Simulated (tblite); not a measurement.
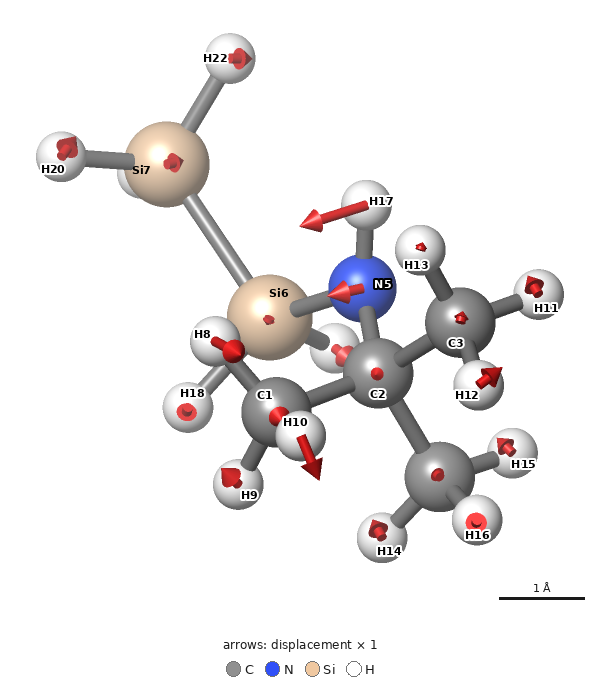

A relaxation of C₄H₁₅NSi₂. The starting structure is drawn; red arrows show the displacements, at their true length. The two geometries are superimposed by the best rigid fit.

A ball-and-stick model, seen from a free direction.

The calculation used tblite 0.8.0, GFN2-xTB geometry optimisation, gas phase. 

> Atoms of which element are displaced furthest, and by how much?

Hydrogen: up to 0.90 Å, against 0.46 Å for nitrogen.

> Describe the change and its energy.

After 129 geometry steps the energy has fallen by 15.1 kcal/mol. The largest move after the best rigid fit is that of an H atom, 0.90 Å. By element the largest moves are H 0.90 Å, N 0.46 Å, C 0.33 Å, Si 0.27 Å. Some distances before and after: C–C 1.488 → 1.535 Å, C–H 1.125 → 1.086 Å, N–Si 1.754 → 1.717 Å, Si–Si 2.262 → 2.297 Å. Among the angles between lasting bonds that change: C–N–Si 117.8° → 128.2°, Si–Si–H 105.3° → 113.8°, C–N–H 117.8° → 110.0°. Among other motions, groups turn about N–Si by about 30°, C–C by about 30°, C–N by about 25°.

Cost: the GFN2-xTB geometry optimisation behind this (22 atoms in its input) took 1.2 s of wall time on one thread of Arm Neoverse V1, with a peak memory of 0.18 GiB. The host was shared, so the time is rough.
